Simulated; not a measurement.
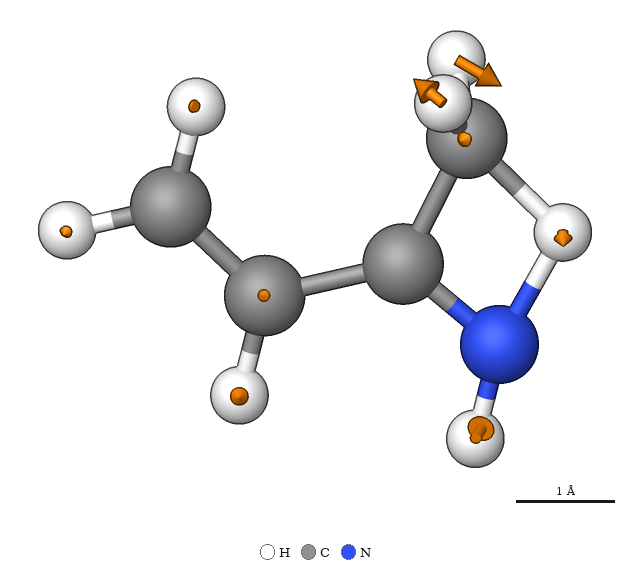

A saddle-point search of C4H7N (coarse preliminary run). The starting structure is drawn; orange arrows show the displacements, at their true length. The two geometries are superimposed by the best rigid fit.

Style: ball-and-stick. Shown at a tilt.

The reaction that was planned forms H1–N6 and breaks H1–C2 (atoms numbered from 1 in input order).

All numbers below come from RKS PBE0-D4/def2-SVP.

Q: Which element moves most?

A: Hydrogen: up to 0.54 Å, against 0.13 Å for carbon.

Q: What happened in the run?

A: The search converged after 20 steps with a largest force component of 0.0065 eV/Å and a curvature of −20.11 eV/Å² along the mode that it followed. The atom that moves furthest after the best rigid fit is an H atom (0.54 Å). By element the largest moves are H 0.54 Å, C 0.13 Å, N 0.03 Å. Near-neighbour distances that change, for instance: C–H 1.388 → 1.523 Å, H–N 1.363 → 1.278 Å, C–C 1.492 → 1.440 Å, C–N 1.292 → 1.321 Å. Bond angles that change, for instance: C–C–H 114.8° → 121.0°, C–N–H 116.2° → 120.1°, C–C–H 114.4° → 111.6°.

The run behind this (12 atoms in its input) took 73 s of wall time on 4 threads (processor not recorded). The program was a development build.
